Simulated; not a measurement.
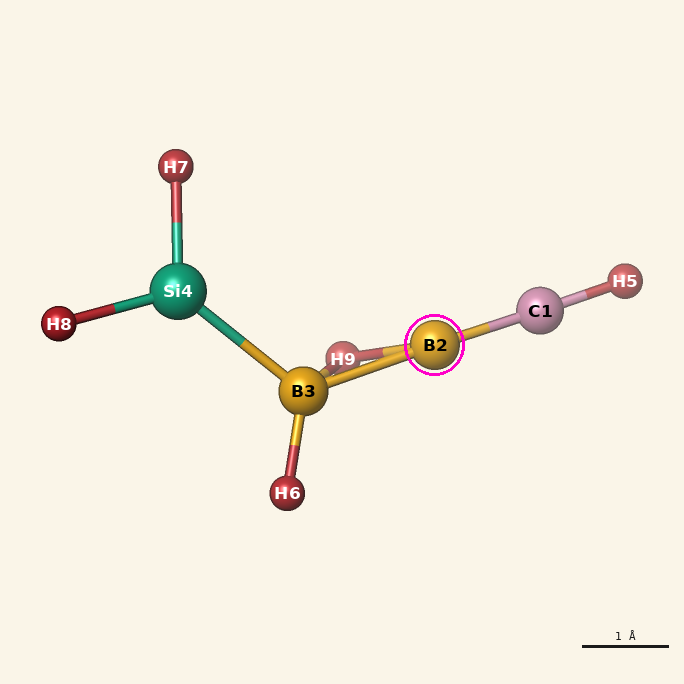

Orthographic view. Atoms fade into the background with distance from the viewer. Charge −1, singlet. The geometry was computed by an optimisation with PBE-D4/def2-SVPD. No frequency run is at hand to confirm it as a minimum.

Q: Name the neighbours of the circled atom.

A: The circled atom is B2; it is bonded to C1, B3, H9.

Q: What is the shortest path along bonds from the circled atom to H8?

A: B2–B3–Si4–H8, 3 bonds; through space the two are 4.54 Å apart.

Q: Which two atoms are farthest apart in space?

A: H5 and H8, 6.87 Å.

Run time: the calculation behind this (9 atoms in its input) needed 30 s on 2 threads of Intel Xeon Platinum 8488C. The host was shared with other jobs. The program was a development build.
